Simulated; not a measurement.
**Molecular dynamics, with input and output: WH$_{6}$O (part 1 of 5)**

The run: molecular dynamics of WH$_{6}$O. Method and program: RKS r2SCAN-D4/def2-SVP.

It belongs to a series of runs on one base structure; here: dynamics from the highest image of the converged band. Figures and captions count atoms from 1; the log counts them from 0 in places.

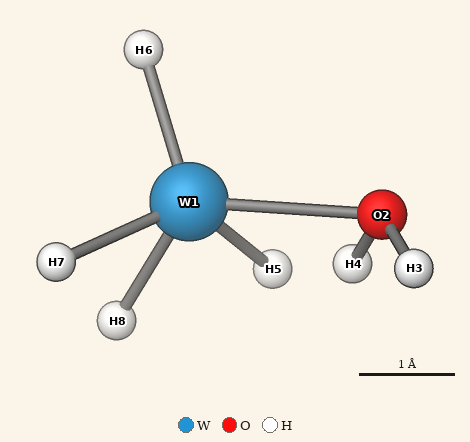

**Figure 1.** The starting structure (ball-and-stick view, seen at a tilt; atoms are numbered from 1 in the order of the input). Sticks mark near contacts. Bond lengths as drawn: H–O 0.97 to 1.16 Å, H–W 1.69 to 1.76 Å and O–W 2.09 Å.

**Input**
```yaml
crystal:
  periodic: [false, false, false]
  atoms:
    - { symbol: W, position_ang: [-0.36752, -0.304806, 0.121881] }
    - { symbol: O, position_ang: [0.525233, 0.269836, 1.924416] }
    - { symbol: H, position_ang: [1.163987, -0.285936, 2.394439] }
    - { symbol: H, position_ang: [0.902497, 0.835753, 0.978693] }
    - { symbol: H, position_ang: [0.647622, 1.10688, -0.148098] }
    - { symbol: H, position_ang: [-2.0242, 0.118443, 0.048057] }
    - { symbol: H, position_ang: [-0.330177, -1.758946, -0.765826] }
    - { symbol: H, position_ang: [0.511359, -0.26262, -1.316364] }
basis:
  gaussian: { orbitals: def2-SVP }
hamiltonian:
  xc: r2scan
  dispersion: d4
md:
  timestep: 0.5
  n_steps: 145
  ensemble: nve
  temperature: 100.0
  initial_velocities: maxwell_boltzmann
  seed: 10636
```

Run on 1 thread of Arm Neoverse V1, 24 GiB of memory available, shared host.

Launched with:
```bash
dft run input.yaml --threads 1 --pin off --max-ram 2048MiB --backend cpu --events-out ev --progress --plain --runs-dir out
```

**Log**
```
Engine: dft, aarch64-unknown-linux-gnu
Functional definition: r2SCAN
  parameter k0 = 0.174
  parameter k1 = 0.065
  parameter a1 = 4.9479
  exchange = r2scan_x(k0 = k0, k1 = k1, a1 = a1)
  correlation = r2scan_c
798 factors; their error is unknown
mean field evaluation 1: about -3960.8715 eV, gradient 4.2e1 eV
mean field evaluation 2: about -3953.6629 eV, gradient 7.4e1 eV
mean field evaluation 4: about -3964.2763 eV, gradient 3.9e0 eV
mean field evaluation 8: about -3964.3212 eV, gradient 2.1e-1 eV
mean field evaluation 16: about -3964.2757 eV, gradient 6.9e-4 eV
mean field -3964.27567750 eV, -145.6844440655 hartree, gradient 6.6e-5 eV, S^2 0.000000; 0 other end points of the search recorded, 0 dependent functions left out
the calculation of the forces begins
reference -3964.27569623 eV, -145.6844447538 hartree; 14, 14 occupied and 62, 62 virtual orbitals, 798 factors
md step     0: t =     0.00 fs  T =   100.0 K  F+E_penalty+E_count = -3964.30529973 eV  E_kin = 0.077556 eV  conserved = -3964.22774373 eV  (31 SCF iters)
these checks for a lower state are left out or cut short: starts, cluster_reference, orbital_swaps, neighbouring_geometries, increment
798 factors; their error is unknown
mean field -3964.27364527 eV, -145.6843693825 hartree, gradient 1.7e-5 eV, S^2 0.000000; 0 other end points of the search recorded, 0 dependent functions left out
the calculation of the forces begins
reference -3964.27366400 eV, -145.6843700709 hartree; 14, 14 occupied and 62, 62 virtual orbitals, 798 factors
md step     1: t =     0.50 fs  T =    97.4 K  F+E_penalty+E_count = -3964.30328300 eV  E_kin = 0.075563 eV  conserved = -3964.22772006 eV  (33 SCF iters, 5 dispersion substeps)
[... from here on the SCF iterations and repeated set-up lines of each step are left out, up to the last step ...]
md step     2: t =     1.00 fs  T =    90.3 K  F+E_penalty+E_count = -3964.29769683 eV  E_kin = 0.070054 eV  conserved = -3964.22764276 eV  (33 SCF iters, 5 dispersion substeps)
md step     3: t =     1.50 fs  T =    80.2 K  F+E_penalty+E_count = -3964.28976852 eV  E_kin = 0.062230 eV  conserved = -3964.22753873 eV  (34 SCF iters, 5 dispersion substeps)
md step     4: t =     2.00 fs  T =    69.2 K  F+E_penalty+E_count = -3964.28113834 eV  E_kin = 0.053695 eV  conserved = -3964.22744368 eV  (34 SCF iters, 5 dispersion substeps)
md step     5: t =     2.50 fs  T =    59.2 K  F+E_penalty+E_count = -3964.27330714 eV  E_kin = 0.045923 eV  conserved = -3964.22738439 eV  (34 SCF iters, 5 dispersion substeps)
md step     6: t =     3.00 fs  T =    51.4 K  F+E_penalty+E_count = -3964.26722623 eV  E_kin = 0.039861 eV  conserved = -3964.22736536 eV  (34 SCF iters, 5 dispersion substeps)
md step     7: t =     3.50 fs  T =    46.2 K  F+E_penalty+E_count = -3964.26322115 eV  E_kin = 0.035849 eV  conserved = -3964.22737183 eV  (34 SCF iters, 5 dispersion substeps)
md step     8: t =     4.00 fs  T =    43.6 K  F+E_penalty+E_count = -3964.26120990 eV  E_kin = 0.033826 eV  conserved = -3964.22738396 eV  (34 SCF iters, 5 dispersion substeps)
md step     9: t =     4.50 fs  T =    43.3 K  F+E_penalty+E_count = -3964.26100270 eV  E_kin = 0.033611 eV  conserved = -3964.22739156 eV  (34 SCF iters, 5 dispersion substeps)
md step    10: t =     5.00 fs  T =    45.2 K  F+E_penalty+E_count = -3964.26246913 eV  E_kin = 0.035072 eV  conserved = -3964.22739702 eV  (34 SCF iters, 5 dispersion substeps)
md step    11: t =     5.50 fs  T =    49.1 K  F+E_penalty+E_count = -3964.26550651 eV  E_kin = 0.038095 eV  conserved = -3964.22741119 eV  (34 SCF iters, 5 dispersion substeps)
md step    12: t =     6.00 fs  T =    54.7 K  F+E_penalty+E_count = -3964.26987789 eV  E_kin = 0.042434 eV  conserved = -3964.22744385 eV  (34 SCF iters, 5 dispersion substeps)
md step    13: t =     6.50 fs  T =    61.3 K  F+E_penalty+E_count = -3964.27505353 eV  E_kin = 0.047555 eV  conserved = -3964.22749844 eV  (33 SCF iters, 5 dispersion substeps)
md step    14: t =     7.00 fs  T =    67.8 K  F+E_penalty+E_count = -3964.28015643 eV  E_kin = 0.052588 eV  conserved = -3964.22756857 eV  (34 SCF iters, 5 dispersion substeps)
md step    15: t =     7.50 fs  T =    72.8 K  F+E_penalty+E_count = -3964.28406210 eV  E_kin = 0.056423 eV  conserved = -3964.22763916 eV  (33 SCF iters, 5 dispersion substeps)
md step    16: t =     8.00 fs  T =    74.7 K  F+E_penalty+E_count = -3964.28564138 eV  E_kin = 0.057952 eV  conserved = -3964.22768913 eV  (33 SCF iters, 5 dispersion substeps)
md step    17: t =     8.50 fs  T =    72.7 K  F+E_penalty+E_count = -3964.28409236 eV  E_kin = 0.056394 eV  conserved = -3964.22769839 eV  (33 SCF iters, 5 dispersion substeps)
md step    18: t =     9.00 fs  T =    66.5 K  F+E_penalty+E_count = -3964.27925774 eV  E_kin = 0.051602 eV  conserved = -3964.22765579 eV  (33 SCF iters, 5 dispersion substeps)
md step    19: t =     9.50 fs  T =    57.0 K  F+E_penalty+E_count = -3964.27179618 eV  E_kin = 0.044229 eV  conserved = -3964.22756692 eV  (33 SCF iters, 5 dispersion substeps)
md step    20: t =    10.00 fs  T =    45.9 K  F+E_penalty+E_count = -3964.26308879 eV  E_kin = 0.035633 eV  conserved = -3964.22745622 eV  (34 SCF iters, 5 dispersion substeps)
md step    21: t =    10.50 fs  T =    35.5 K  F+E_penalty+E_count = -3964.25485625 eV  E_kin = 0.027498 eV  conserved = -3964.22735850 eV  (34 SCF iters, 5 dispersion substeps)
md step    22: t =    11.00 fs  T =    27.5 K  F+E_penalty+E_count = -3964.24862076 eV  E_kin = 0.021318 eV  conserved = -3964.22730231 eV  (34 SCF iters, 5 dispersion substeps)
md step    23: t =    11.50 fs  T =    23.2 K  F+E_penalty+E_count = -3964.24526712 eV  E_kin = 0.017972 eV  conserved = -3964.22729517 eV  (34 SCF iters, 5 dispersion substeps)
md step    24: t =    12.00 fs  T =    22.7 K  F+E_penalty+E_count = -3964.24492352 eV  E_kin = 0.017602 eV  conserved = -3964.22732167 eV  (34 SCF iters, 5 dispersion substeps)
md step    25: t =    12.50 fs  T =    25.6 K  F+E_penalty+E_count = -3964.24719030 eV  E_kin = 0.019834 eV  conserved = -3964.22735583 eV  (34 SCF iters, 5 dispersion substeps)
md step    26: t =    13.00 fs  T =    31.1 K  F+E_penalty+E_count = -3964.25153575 eV  E_kin = 0.024158 eV  conserved = -3964.22737731 eV  (34 SCF iters, 5 dispersion substeps)
md step    27: t =    13.50 fs  T =    39.0 K  F+E_penalty+E_count = -3964.25761285 eV  E_kin = 0.030232 eV  conserved = -3964.22738074 eV  (34 SCF iters, 5 dispersion substeps)
md step    28: t =    14.00 fs  T =    49.0 K  F+E_penalty+E_count = -3964.26535090 eV  E_kin = 0.037976 eV  conserved = -3964.22737447 eV  (34 SCF iters, 5 dispersion substeps)
md step    29: t =    14.50 fs  T =    61.2 K  F+E_penalty+E_count = -3964.27483465 eV  E_kin = 0.047462 eV  conserved = -3964.22737264 eV  (34 SCF iters, 5 dispersion substeps)
md step    30: t =    15.00 fs  T =    75.7 K  F+E_penalty+E_count = -3964.28608830 eV  E_kin = 0.058702 eV  conserved = -3964.22738662 eV  (33 SCF iters, 5 dispersion substeps)
md step    31: t =    15.50 fs  T =    92.2 K  F+E_penalty+E_count = -3964.29889895 eV  E_kin = 0.071480 eV  conserved = -3964.22741915 eV  (33 SCF iters, 5 dispersion substeps)
md step    32: t =    16.00 fs  T =   110.0 K  F+E_penalty+E_count = -3964.31277392 eV  E_kin = 0.085312 eV  conserved = -3964.22746234 eV  (33 SCF iters, 5 dispersion substeps)
md step    33: t =    16.50 fs  T =   128.4 K  F+E_penalty+E_count = -3964.32706860 eV  E_kin = 0.099569 eV  conserved = -3964.22749949 eV  (34 SCF iters, 5 dispersion substeps)
md step    34: t =    17.00 fs  T =   146.7 K  F+E_penalty+E_count = -3964.34126027 eV  E_kin = 0.113751 eV  conserved = -3964.22750878 eV  (33 SCF iters, 5 dispersion substeps)
md step    35: t =    17.50 fs  T =   164.8 K  F+E_penalty+E_count = -3964.35529001 eV  E_kin = 0.127816 eV  conserved = -3964.22747403 eV  (33 SCF iters, 5 dispersion substeps)
md step    36: t =    18.00 fs  T =   183.6 K  F+E_penalty+E_count = -3964.36982217 eV  E_kin = 0.142428 eV  conserved = -3964.22739459 eV  (33 SCF iters, 5 dispersion substeps)
md step    37: t =    18.50 fs  T =   205.0 K  F+E_penalty+E_count = -3964.38625074 eV  E_kin = 0.158954 eV  conserved = -3964.22729640 eV  (33 SCF iters, 5 dispersion substeps)
md step    38: t =    19.00 fs  T =   230.9 K  F+E_penalty+E_count = -3964.40631982 eV  E_kin = 0.179092 eV  conserved = -3964.22722779 eV  (34 SCF iters, 5 dispersion substeps)
md step    39: t =    19.50 fs  T =   263.2 K  F+E_penalty+E_count = -3964.43140694 eV  E_kin = 0.204161 eV  conserved = -3964.22724600 eV  (33 SCF iters, 7 dispersion substeps)
md step    40: t =    20.00 fs  T =   302.1 K  F+E_penalty+E_count = -3964.46169469 eV  E_kin = 0.234300 eV  conserved = -3964.22739469 eV  (33 SCF iters, 7 dispersion substeps)
md step    41: t =    20.50 fs  T =   345.5 K  F+E_penalty+E_count = -3964.49559132 eV  E_kin = 0.267919 eV  conserved = -3964.22767262 eV  (33 SCF iters, 7 dispersion substeps)
md step    42: t =    21.00 fs  T =   389.2 K  F+E_penalty+E_count = -3964.52985115 eV  E_kin = 0.301848 eV  conserved = -3964.22800335 eV  (34 SCF iters, 7 dispersion substeps)
md step    43: t =    21.50 fs  T =   428.8 K  F+E_penalty+E_count = -3964.56080913 eV  E_kin = 0.332586 eV  conserved = -3964.22822328 eV  (34 SCF iters, 7 dispersion substeps)
md step    44: t =    22.00 fs  T =   462.5 K  F+E_penalty+E_count = -3964.58683079 eV  E_kin = 0.358710 eV  conserved = -3964.22812107 eV  (33 SCF iters, 7 dispersion substeps)
md step    45: t =    22.50 fs  T =   494.6 K  F+E_penalty+E_count = -3964.61119275 eV  E_kin = 0.383590 eV  conserved = -3964.22760301 eV  (33 SCF iters, 7 dispersion substeps)
md step    46: t =    23.00 fs  T =   536.4 K  F+E_penalty+E_count = -3964.64293395 eV  E_kin = 0.416012 eV  conserved = -3964.22692166 eV  (33 SCF iters, 7 dispersion substeps)
md step    47: t =    23.50 fs  T =   600.9 K  F+E_penalty+E_count = -3964.69267937 eV  E_kin = 0.466029 eV  conserved = -3964.22664987 eV  (34 SCF iters, 7 dispersion substeps)
md step    48: t =    24.00 fs  T =   692.7 K  F+E_penalty+E_count = -3964.76436884 eV  E_kin = 0.537206 eV  conserved = -3964.22716235 eV  (33 SCF iters, 9 dispersion substeps)
md step    49: t =    24.50 fs  T =   802.0 K  F+E_penalty+E_count = -3964.85017579 eV  E_kin = 0.621996 eV  conserved = -3964.22817937 eV  (33 SCF iters, 9 dispersion substeps)
md step    50: t =    25.00 fs  T =   909.7 K  F+E_penalty+E_count = -3964.93457934 eV  E_kin = 0.705521 eV  conserved = -3964.22905849 eV  (34 SCF iters, 9 dispersion substeps)
md step    51: t =    25.50 fs  T =   998.3 K  F+E_penalty+E_count = -3965.00367690 eV  E_kin = 0.774279 eV  conserved = -3964.22939747 eV  (34 SCF iters, 9 dispersion substeps)
md step    52: t =    26.00 fs  T =  1060.1 K  F+E_penalty+E_count = -3965.05141197 eV  E_kin = 0.822200 eV  conserved = -3964.22921227 eV  (34 SCF iters, 9 dispersion substeps)
md step    53: t =    26.50 fs  T =  1097.4 K  F+E_penalty+E_count = -3965.07979378 eV  E_kin = 0.851061 eV  conserved = -3964.22873267 eV  (34 SCF iters, 11 dispersion substeps)
md step    54: t =    27.00 fs  T =  1118.6 K  F+E_penalty+E_count = -3965.09571375 eV  E_kin = 0.867527 eV  conserved = -3964.22818634 eV  (34 SCF iters, 11 dispersion substeps)
md step    55: t =    27.50 fs  T =  1134.4 K  F+E_penalty+E_count = -3965.10748860 eV  E_kin = 0.879768 eV  conserved = -3964.22772094 eV  (34 SCF iters, 11 dispersion substeps)
md step    56: t =    28.00 fs  T =  1154.0 K  F+E_penalty+E_count = -3965.12243975 eV  E_kin = 0.895028 eV  conserved = -3964.22741182 eV  (33 SCF iters, 11 dispersion substeps)
md step    57: t =    28.50 fs  T =  1184.1 K  F+E_penalty+E_count = -3965.14560072 eV  E_kin = 0.918324 eV  conserved = -3964.22727672 eV  (32 SCF iters, 11 dispersion substeps)
md step    58: t =    29.00 fs  T =  1227.6 K  F+E_penalty+E_count = -3965.17935162 eV  E_kin = 0.952058 eV  conserved = -3964.22729344 eV  (33 SCF iters, 11 dispersion substeps)
md step    59: t =    29.50 fs  T =  1284.6 K  F+E_penalty+E_count = -3965.22370196 eV  E_kin = 0.996285 eV  conserved = -3964.22741663 eV  (33 SCF iters, 11 dispersion substeps)
md step    60: t =    30.00 fs  T =  1353.0 K  F+E_penalty+E_count = -3965.27693441 eV  E_kin = 1.049334 eV  conserved = -3964.22760033 eV  (34 SCF iters, 11 dispersion substeps)
md step    61: t =    30.50 fs  T =  1429.3 K  F+E_penalty+E_count = -3965.33630395 eV  E_kin = 1.108495 eV  conserved = -3964.22780845 eV  (33 SCF iters, 11 dispersion substeps)
md step    62: t =    31.00 fs  T =  1509.3 K  F+E_penalty+E_count = -3965.39860234 eV  E_kin = 1.170587 eV  conserved = -3964.22801572 eV  (33 SCF iters, 11 dispersion substeps)
md step    63: t =    31.50 fs  T =  1589.0 K  F+E_penalty+E_count = -3965.46055657 eV  E_kin = 1.232361 eV  conserved = -3964.22819600 eV  (33 SCF iters, 11 dispersion substeps)
md step    64: t =    32.00 fs  T =  1664.5 K  F+E_penalty+E_count = -3965.51920833 eV  E_kin = 1.290896 eV  conserved = -3964.22831270 eV  (33 SCF iters, 11 dispersion substeps)
md step    65: t =    32.50 fs  T =  1733.1 K  F+E_penalty+E_count = -3965.57244712 eV  E_kin = 1.344123 eV  conserved = -3964.22832400 eV  (33 SCF iters, 11 dispersion substeps)
md step    66: t =    33.00 fs  T =  1794.1 K  F+E_penalty+E_count = -3965.61964509 eV  E_kin = 1.391438 eV  conserved = -3964.22820660 eV  (33 SCF iters, 11 dispersion substeps)
md step    67: t =    33.50 fs  T =  1849.0 K  F+E_penalty+E_count = -3965.66202624 eV  E_kin = 1.434041 eV  conserved = -3964.22798522 eV  (33 SCF iters, 13 dispersion substeps)
md step    68: t =    34.00 fs  T =  1901.3 K  F+E_penalty+E_count = -3965.70234549 eV  E_kin = 1.474602 eV  conserved = -3964.22774305 eV  (32 SCF iters, 13 dispersion substeps)
md step    69: t =    34.50 fs  T =  1954.9 K  F+E_penalty+E_count = -3965.74375570 eV  E_kin = 1.516172 eV  conserved = -3964.22758327 eV  (33 SCF iters, 13 dispersion substeps)
md step    70: t =    35.00 fs  T =  2012.6 K  F+E_penalty+E_count = -3965.78841489 eV  E_kin = 1.560863 eV  conserved = -3964.22755231 eV  (33 SCF iters, 13 dispersion substeps)
md step    71: t =    35.50 fs  T =  2074.9 K  F+E_penalty+E_count = -3965.83683480 eV  E_kin = 1.609229 eV  conserved = -3964.22760599 eV  (33 SCF iters, 13 dispersion substeps)
md step    72: t =    36.00 fs  T =  2141.4 K  F+E_penalty+E_count = -3965.88841370 eV  E_kin = 1.660754 eV  conserved = -3964.22766003 eV  (33 SCF iters, 13 dispersion substeps)
md step    73: t =    36.50 fs  T =  2211.1 K  F+E_penalty+E_count = -3965.94252832 eV  E_kin = 1.714865 eV  conserved = -3964.22766314 eV  (31 SCF iters, 13 dispersion substeps)
md step    74: t =    37.00 fs  T =  2284.3 K  F+E_penalty+E_count = -3965.99921373 eV  E_kin = 1.771589 eV  conserved = -3964.22762459 eV  (34 SCF iters, 13 dispersion substeps)
md step    75: t =    37.50 fs  T =  2361.5 K  F+E_penalty+E_count = -3966.05903679 eV  E_kin = 1.831447 eV  conserved = -3964.22758951 eV  (33 SCF iters, 13 dispersion substeps)
md step    76: t =    38.00 fs  T =  2443.2 K  F+E_penalty+E_count = -3966.12248518 eV  E_kin = 1.894884 eV  conserved = -3964.22760110 eV  (34 SCF iters, 13 dispersion substeps)
md step    77: t =    38.50 fs  T =  2529.4 K  F+E_penalty+E_count = -3966.18940784 eV  E_kin = 1.961730 eV  conserved = -3964.22767824 eV  (34 SCF iters, 13 dispersion substeps)
md step    78: t =    39.00 fs  T =  2618.7 K  F+E_penalty+E_count = -3966.25877088 eV  E_kin = 2.030950 eV  conserved = -3964.22782137 eV  (33 SCF iters, 13 dispersion substeps)
md step    79: t =    39.50 fs  T =  2708.5 K  F+E_penalty+E_count = -3966.32865545 eV  E_kin = 2.100632 eV  conserved = -3964.22802324 eV  (31 SCF iters, 13 dispersion substeps)
md step    80: t =    40.00 fs  T =  2795.5 K  F+E_penalty+E_count = -3966.39636368 eV  E_kin = 2.168092 eV  conserved = -3964.22827163 eV  (32 SCF iters, 13 dispersion substeps)
md step    81: t =    40.50 fs  T =  2875.4 K  F+E_penalty+E_count = -3966.45857199 eV  E_kin = 2.230019 eV  conserved = -3964.22855289 eV  (33 SCF iters, 13 dispersion substeps)
md step    82: t =    41.00 fs  T =  2943.2 K  F+E_penalty+E_count = -3966.51150063 eV  E_kin = 2.282646 eV  conserved = -3964.22885440 eV  (32 SCF iters, 13 dispersion substeps)
md step    83: t =    41.50 fs  T =  2993.9 K  F+E_penalty+E_count = -3966.55111477 eV  E_kin = 2.321963 eV  conserved = -3964.22915158 eV  (31 SCF iters, 13 dispersion substeps)
md step    84: t =    42.00 fs  T =  3022.5 K  F+E_penalty+E_count = -3966.57351347 eV  E_kin = 2.344117 eV  conserved = -3964.22939681 eV  (31 SCF iters, 13 dispersion substeps)
md step    85: t =    42.50 fs  T =  3025.1 K  F+E_penalty+E_count = -3966.57564360 eV  E_kin = 2.346120 eV  conserved = -3964.22952332 eV  (31 SCF iters, 13 dispersion substeps)
md step    86: t =    43.00 fs  T =  3000.2 K  F+E_penalty+E_count = -3966.55629042 eV  E_kin = 2.326831 eV  conserved = -3964.22945939 eV  (32 SCF iters, 13 dispersion substeps)
md step    87: t =    43.50 fs  T =  2950.1 K  F+E_penalty+E_count = -3966.51711144 eV  E_kin = 2.287952 eV  conserved = -3964.22915940 eV  (33 SCF iters, 13 dispersion substeps)
md step    88: t =    44.00 fs  T =  2881.3 K  F+E_penalty+E_count = -3966.46324875 eV  E_kin = 2.234604 eV  conserved = -3964.22864456 eV  (31 SCF iters, 13 dispersion substeps)
md step    89: t =    44.50 fs  T =  2804.3 K  F+E_penalty+E_count = -3966.40295730 eV  E_kin = 2.174938 eV  conserved = -3964.22801971 eV  (33 SCF iters, 13 dispersion substeps)
md step    90: t =    45.00 fs  T =  2731.6 K  F+E_penalty+E_count = -3966.34598523 eV  E_kin = 2.118528 eV  conserved = -3964.22745719 eV  (32 SCF iters, 13 dispersion substeps)
md step    91: t =    45.50 fs  T =  2674.0 K  F+E_penalty+E_count = -3966.30099741 eV  E_kin = 2.073867 eV  conserved = -3964.22713038 eV  (33 SCF iters, 13 dispersion substeps)
md step    92: t =    46.00 fs  T =  2637.9 K  F+E_penalty+E_count = -3966.27300348 eV  E_kin = 2.045871 eV  conserved = -3964.22713286 eV  (31 SCF iters, 13 dispersion substeps)
md step    93: t =    46.50 fs  T =  2623.3 K  F+E_penalty+E_count = -3966.26198210 eV  E_kin = 2.034553 eV  conserved = -3964.22742932 eV  (31 SCF iters, 13 dispersion substeps)
```

Run time: the r2SCAN-D4/def2-SVP dynamics run behind this (8 atoms in its input) needed 12 min on one thread of Arm Neoverse V1. The machine was shared, so the time is rough. The program was a development build.
